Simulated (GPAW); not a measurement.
# Polarising 1T-HfO2 monolayer with a field along the normal

The dipole of the cell at several fields, atoms fixed. What does the strongest field give, and what length does the slope stand for?

**Method.** GPAW 26.7.0, plane waves (500 eV), PAW setups, PBE, 12×12 mesh, a dipole layer in the vacuum; geometry relaxed without an applied field with GPAW. The cell's area is 8.99 Å², and e/ε0 = 180.95 V Å.

Results, with one row withheld:

| field (V/Å) | dipole (e Å) |
| --- | --- |
| −0.2 | −0.0295 |
| −0.1 | −0.0147 |
| −0.05 | −0.0074 |
| 0.05 | 0.0074 |
| 0.1 | 0.0148 |
| 0.2 | 0.0295 |
| 0.3 | ? |

To predict: What is the dipole at 0.3 V/Å?

A: A line through the 6 points has the slope α = 0.148 e Å per V/Å and the intercept p₀ = 0.0000 e Å (r.m.s. residual 2.7e−05). At 0.3 V/Å it gives p = 0.0000 + 0.148 × 0.3 = 0.0443 e Å; the run gives 0.0443 e Å, so the response stays linear to 0.0 % of the induced part. Dividing by ε0 and the area: α/(ε0 A) = 0.148 × 180.95 / 8.99 = 2.97 Å, against 1.98 Å between the outer nuclei. For a gapped layer this length is t(1 − 1/ε), so it fixes ε only once a thickness t is chosen.

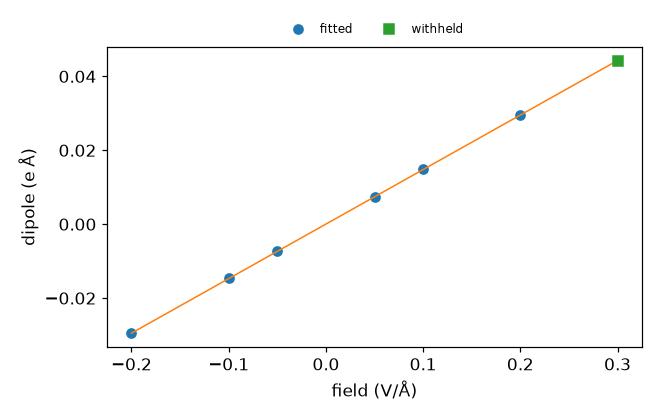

The line and the withheld run.

Caveats: This is the electronic response alone; ions that move would add to it in polar layers. No run was spin-polarised, so magnetic states weren't tested. Spin-orbit coupling is left out, which matters for the heavier atoms here.

Wall times in the study that this comes from, which may hold more runs than are used here (GPAW, PBE, HfO2, 3 atoms, k-mesh 12×12), all on 1 thread of Arm Neoverse V2, shared host:

| run | cutoff | runs | wall time |
| --- | --- | --- | --- |
| relaxation | 600 eV | 1 | 2.9 min |
| whole script | 500 eV | 8 | 27 s to 1.7 min each |
